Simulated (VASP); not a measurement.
# The crystal structure of Os

Os (space group P6₃/mmc, No. 194), a = 2.726 Å and c = 4.307 Å. Cell and atoms were relaxed with PBEsol in VASP.

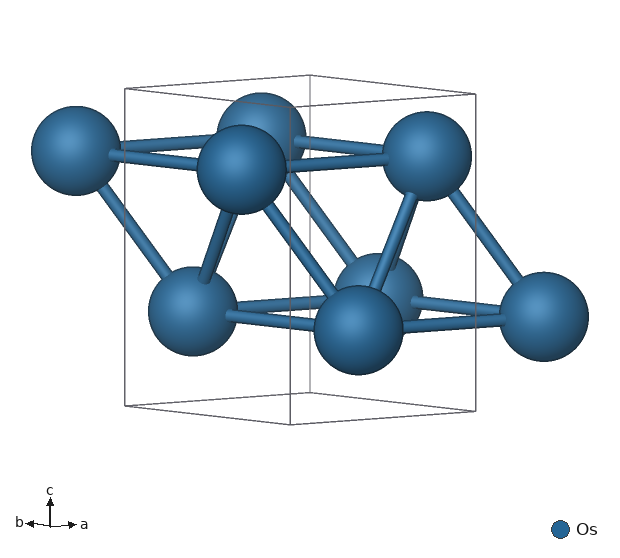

The frame is the conventional cell.

Around each Os lie twelve Os, at the corners of an anticuboctahedron, 2.67–2.73 Å away.

With 2 formula units in a cell of 27.7 Å³ the density is 22.80 g/cm³.

Cost of the run (VASP, cell relaxation, PBEsol, Os, 2 atoms, k-mesh 11×11×6, cutoff 300 eV): 3 s of wall time on 8 MPI ranks of Intel Xeon 6975P-C (Granite Rapids), shared host.
